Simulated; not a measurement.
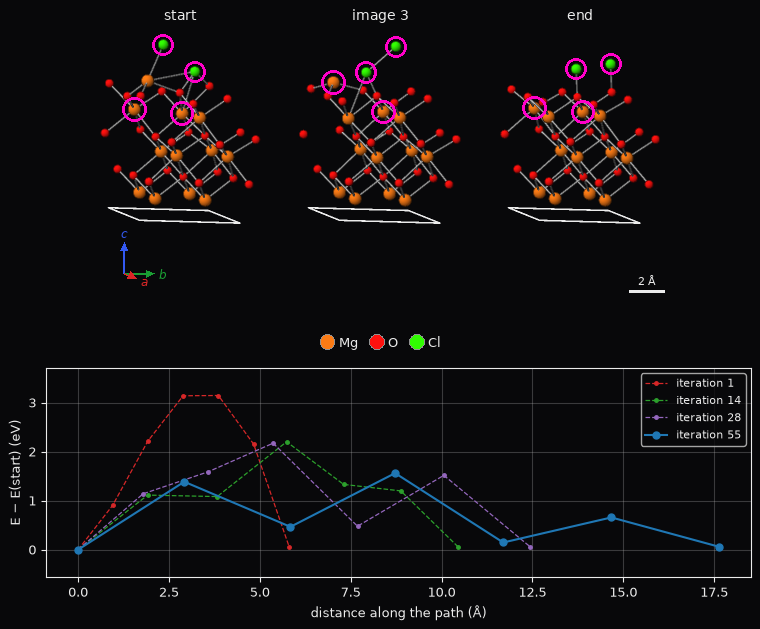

A search for the minimum-energy path of Cl2 on MgO(111) (26 atoms in the cell) by the nudged elastic band. Images are numbered from 0 (start) to 6 (end). The plot follows the band through its iterations. Style: ball-and-stick. Shown: the simulation cell, with the vacuum cut short (origin moved), slightly off an axis. The atoms that move most are ringed. Bonds to atoms that aren't drawn are left out.

Theory: DFT PBE, scalar-relativistic, plane waves, PAW. Set-up: plane-wave cutoff 420 eV; k-point mesh 3 × 3 × 1; Fermi-Dirac smearing 0.02 eV; 8 atoms held fixed; 5 movable images; climbing image; force threshold 0.05 eV/Å; iteration limit 57; starting path by image-dependent pair potential.

How did the profile develop, and is the result final?

Answer. The result isn't final. The run hit its time limit after 55 iterations, unconverged. The barrier read from it is provisional: over the last two iterations the highest image moved from 1.52 eV to 1.56 eV. The first iteration put the highest image at 3.15 eV. The highest point, image 3, lies 1.56 eV above the start and 1.50 eV above the end; the end is at +0.06 eV relative to the start. The profile has 3 maxima (images 1, 3, 5) with a dip at image 2, 4 (+0.47 eV, +0.15 eV), which on an unconverged band is provisional.

Limits of the set-up: the periodic images lie only 6.0 Å apart, so the values are limited by the cell's size.

PAW datasets: the set soft_1.
